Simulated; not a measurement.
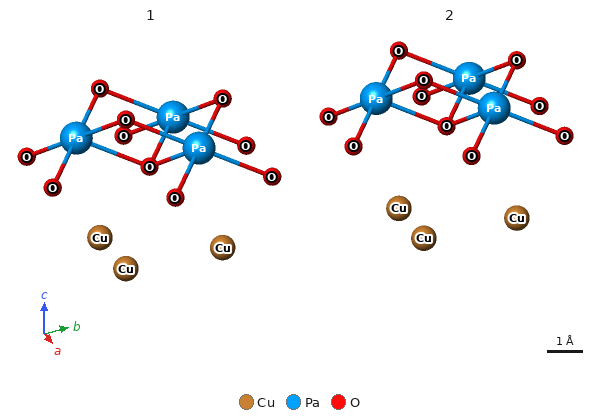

Two geometries of a crystal of PaCuO2 (built on the NaFeO2 type) (coarse preliminary run), drawn at one scale. One is the start of a relaxation, the other its converged end. A ball-and-stick model of the atoms within 4.2 Å of the atom that moves most (axes of the conventional cell (3 times the calculation's cell)), seen slightly off an axis. Lengths and directions refer to the drawn axes.

Method: DFT PBE+U, scalar-relativistic, plane waves, PAW. Settings: plane-wave cutoff 420 eV; k-point mesh 6 × 6 × 6; occupations gaussian; smearing width 0.05 eV; U Pa 3.0 eV; collinear spin; cell relaxed at fixed volume; force threshold 0.04 eV/Å; at most 40 steps.

Question: Which of the two is the end point?

Answer: Structure 2 is the relaxed one. Case: volume 21.694 Å^3/atom. The largest moves relative to the cell, 0.11 Å, are those of O atoms. Cu and Pa stay in place. The drawn cell changes at constant volume: a = b 3.775 → 3.627 Å (−3.9 %), c 21.091 → 22.847 Å (+8.3 %). Some distances before and after: O–Pa 2.385 → 2.295 Å. The space group stays R-3m (No. 166). The energy falls by 0.274 eV per cell of the calculation in 5 accepted moves (7 points after the start). Largest force component: 0.94 eV/Å at the start, 0.0022 eV/Å at the end. The pressure goes from −8.39 to 0.20 GPa. The SCF was repeated twice at an unchanged geometry on a basis and grid sized afresh for the cell, which shifted the energy by 11.0 meV per cell of the calculation at most.

Cost: the PBE+U fixed-volume relaxation behind this (4 atoms in its input) took 69 s of wall time on 2 threads of Arm Neoverse V2, with a peak memory of 0.58 GiB. Launch command: `dft run input.yaml --threads 2 --pin off --max-ram 3072MiB --backend cpu --events-out ev --progress --plain --runs-dir out`. The host was shared, and the program was a development build.
